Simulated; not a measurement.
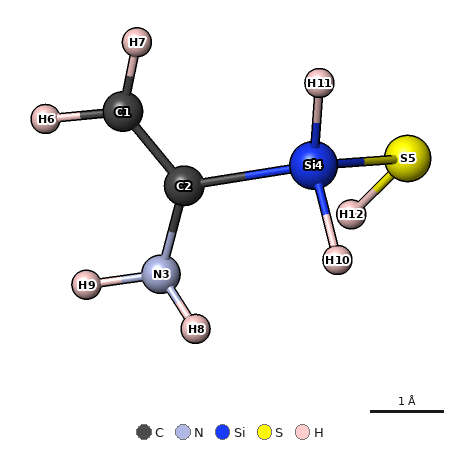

Starting structure of C2H7NSSi. The picture is a ball-and-stick view, seen at a tilt.

The run prepares the start of a later molecular dynamics calculation, from a guessed geometry.

Level of theory: RKS PBE0/STO-3G.

Input
```yaml
crystal:
  periodic: [false, false, false]
  atoms:
    - { symbol: C, position_ang: [0.5689, 1.5887, 0.2565] }
    - { symbol: C, position_ang: [-0.1256, 0.4512, 0.2105] }
    - { symbol: "N", position_ang: [-1.5401, 0.373, 0.2527] }
    - { symbol: Si, position_ang: [0.9418, -1.1671, 0.046] }
    - { symbol: S, position_ang: [0.4914, -1.9114, -1.9489] }
    - { symbol: H, position_ang: [-0.024, 2.5864, 0.3132] }
    - { symbol: H, position_ang: [1.6298, 1.7146, 0.1915] }
    - { symbol: H, position_ang: [-1.8231, -0.4475, 0.723] }
    - { symbol: H, position_ang: [-1.952, 1.2331, 0.658] }
    - { symbol: H, position_ang: [0.325, -2.1495, 1.0549] }
    - { symbol: H, position_ang: [2.3107, -0.9473, 0.2734] }
    - { symbol: H, position_ang: [-0.7259, -1.3793, -1.9968] }
basis:
  gaussian: { orbitals: STO-3G }
hamiltonian:
  xc: pbe0
relax:
  f_tol: 0.02
  max_steps: 40
scf:
  lower_state_search: "off"
```

Command:
```bash
dft run input.yaml --threads 1 --pin off --max-ram 2048MiB --backend cpu --events-out ev --progress --plain --runs-dir out
```

What does the optimiser find from here?

Answer. H12 moves most after the best rigid fit: 0.41 Å. Largest moves by element: H 0.41 Å, S 0.25 Å, Si 0.15 Å, C 0.08 Å, N 0.05 Å. Among the contacts that change: Si4–H10 1.537 → 1.450 Å, C2–Si4 1.946 → 1.873 Å, C1–H6 1.162 → 1.093 Å, N3–H8 0.987 → 1.049 Å. Bond angles that change, for instance: C2–Si4–S5 104.4° → 112.6°, C1–C2–Si4 115.3° → 122.8°, H8–N3–H9 112.9° → 106.5°. Among other motions, groups turn about Si4–S5 by about 25°. The energy falls by 0.626 eV in 10 geometry steps. The largest force component goes from 4.3 to 0.018 eV/Å.

History of the run:

| step | E − E(0), eV | largest force component, eV/Å |
| --- | --- | --- |
| 0 | 0.0000 | 4.2900 |
| 1 | -0.3202 | 1.0875 |
| 2 | -0.5667 | 0.8277 |
| 3 | -0.5977 | 0.5152 |
| 4 | -0.6024 | 0.4949 |
| 5 | -0.6211 | 0.2263 |
| 6 | -0.6242 | 0.0895 |
| 7 | -0.6245 | 0.1010 |
| 8 | -0.6255 | 0.0251 |
| 9 | -0.6258 | 0.0116 |
| 10 | -0.6259 | 0.0179 |

Final geometry:

```xyz
12

C     0.5472    1.6610    0.2638
C    -0.0838    0.4776    0.2567
N    -1.5289    0.3878    0.2961
Si    0.8076   -1.1463   -0.0215
S     0.6961   -1.8032   -2.0339
H     0.0110    2.6042    0.3988
H     1.6262    1.7364    0.1238
H    -1.8304   -0.3713    0.9550
H    -1.9318    1.2815    0.6683
H     0.2175   -2.1182    0.8779
H     2.2034   -0.9846    0.3084
H    -0.6572   -1.7800   -2.0593
```

After the run, drawn alike:

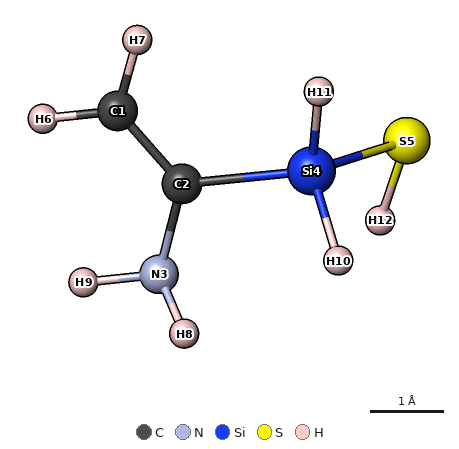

Limits of the set-up: STO-3G is a minimal basis, so the numbers are rough.

The PBE0/STO-3G relaxation behind this (12 atoms in its input) took 22 s (wall time) on one thread of Arm Neoverse V2. The host was shared, and the program was a development build.
